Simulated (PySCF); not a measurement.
# Te²⁺: atomic calculation

- system: Te²⁺, configuration 1s2 2s2 2p6 3s2 3p6 3d10 4s2 4p6 4d10 5s1 5p2 6s1, multiplicity 5.
- method: unrestricted wB97X-V, aug-cc-pwCVTZ-PP with ECP28, scalar-relativistic core potential (PySCF)

**The input**
```python
from pyscf import gto, scf, dft, mp, cc
mol = gto.M(atom="Te 0 0 0", charge=2, spin=4, symmetry="D2h",
            basis="aug-cc-pwCVTZ-PP",
            ecp="aug-cc-pwCVTZ-PP")
mf = dft.UKS(mol, xc="WB97X_V")
mf.irrep_nelec = {'Ag': (5, 3), 'B1g': (1, 1), 'B2g': (1, 1), 'B3g': (1, 1), 'B1u': (2, 1), 'B2u': (2, 1), 'B3u': (1, 1)}
mf.kernel()
```

The script is an equivalent of what the driver set up; the driver started from orbitals of its own, so the log can be shorter than this script's would be, and it computed the properties (radii, ⟨L²⟩, response) afterwards. It held the occupations shell by shell, which the script's counts by irreducible representation don't always enforce.

**Output (extracts)**
```
damping factor = 0
level_shift factor = 0
DIIS = <class 'pyscf.scf.diis.CDIIS'>
diis_start_cycle = 1
diis_space = 10
diis_damp = 0
SCF conv_tol = 1e-09
SCF conv_tol_grad = None
number electrons alpha = 13  beta = 9
XC functionals = WB97X_V
    N. Mardirossian and M. Head-Gordon.,  Phys. Chem. Chem. Phys. 16, 9904-9924 (2014)
NLC functional = WB97X_V
cycle= 1 E= -266.15379549213  delta_E= -0.00572  |g|= 0.0187  |ddm|= 0.554
cycle= 2 E= -266.15405320802  delta_E= -0.000258  |g|= 0.00604  |ddm|= 0.137
cycle= 3 E= -266.154171230834  delta_E= -0.000118  |g|= 0.00434  |ddm|= 0.0636
cycle= 4 E= -266.154305135623  delta_E= -0.000134  |g|= 0.00424  |ddm|= 0.0456
cycle= 5 E= -266.154118482988  delta_E= 0.000187  |g|= 0.0034  |ddm|= 0.058
cycle= 6 E= -266.153802854667  delta_E= 0.000316  |g|= 0.0008  |ddm|= 0.191
cycle= 7 E= -266.153796303433  delta_E= 6.55e-06  |g|= 0.000185  |ddm|= 0.0282
cycle= 8 E= -266.15379610319  delta_E= 2e-07  |g|= 2.24e-05  |ddm|= 0.00637
cycle= 9 E= -266.153796103563  delta_E= -3.73e-10  |g|= 4.18e-06  |ddm|= 0.000672
converged SCF energy = -266.153796103563  <S^2> = 6.0009444  2S+1 = 5.0003777
```

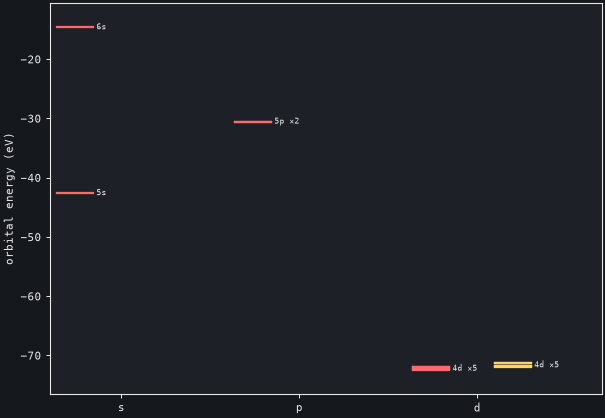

*Orbital energies of the mean field, from the top down to −72.4 eV, by angular momentum, α spin at the left of each column and β at the right; ×n counts the orbitals under one label. Empty levels that the record names by l alone aren't drawn.*

The highest filled orbital is 6s α at −14.6 eV, the lowest empty one s β at −30.4 eV.

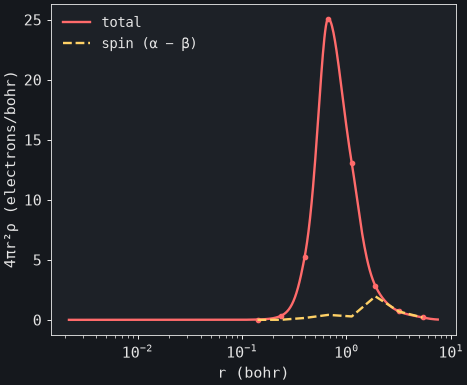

*Spherically averaged radial density 4πr²ρ of the mean field (valence electrons alone, under a core potential) and its spin part; markers are the stored points, which are sparse, and the line is a monotone interpolation between them.*

The largest stored value is 25.1 electrons/bohr at r = 0.67 bohr. Root-mean-square radii of the shells: 4s 0.819, 4p 0.882, 4d 1.04, 5s 2.04, 5p 2.38, 6s 4.57 bohr.

**Key numbers**

| quantity | value |
| --- | --- |
| outcome | converged |
| total energy (valence electrons, under a core potential) | −266.153796 hartree |
| ⟨S²⟩ | 6.001 |
| ⟨L²⟩ | 2.03 |
| SCF iterations | 9 |
| hardware | 1 CPU thread, shared host |
| CPU time | 55 s (integrals apart) |

**Remarks**

The driver held the occupations shell by shell, and empty p levels lie below the filled 6s. This is not the ground configuration of the species. To bear in mind: unstable response matrix: no polarizability.
